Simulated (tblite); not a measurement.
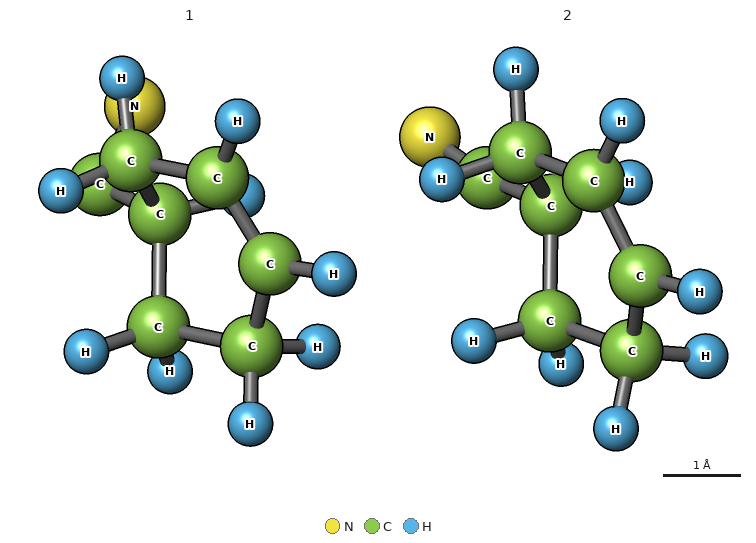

Two geometries of C7H9N (charge −1, multiplicity 2), drawn at one scale. One is the start of a relaxation, the other its converged end. A ball-and-stick model, seen from a free direction.

Computed with GFN2-xTB geometry optimisation, gas phase in tblite 0.8.0. 

### Which geometry has the lower energy?

Structure 2 is the relaxed one. The energy falls by 125.9 kJ/mol in 60 geometry steps. The largest move after the best rigid fit is that of the N atom, 1.16 Å. By element the largest moves are N 1.16 Å, H 0.36 Å, C 0.28 Å. Among the contacts that change: C–N 1.307 → 1.182 Å, C–C 1.322 → 1.390 Å, C–C 1.527 → 1.580 Å, C–H 1.129 → 1.098 Å. Among the angles between lasting bonds that change: N–C–C 115.7° → 165.7°, C–C–H 112.5° → 105.1°, C–C–C 106.0° → 111.4°.

Timing: the GFN2-xTB geometry optimisation behind this (17 atoms in its input) took 0.95 s of wall time on one thread of Intel Xeon at 2.7 GHz, with a peak memory of 0.18 GiB. The host was shared with other jobs, which can slow a run.
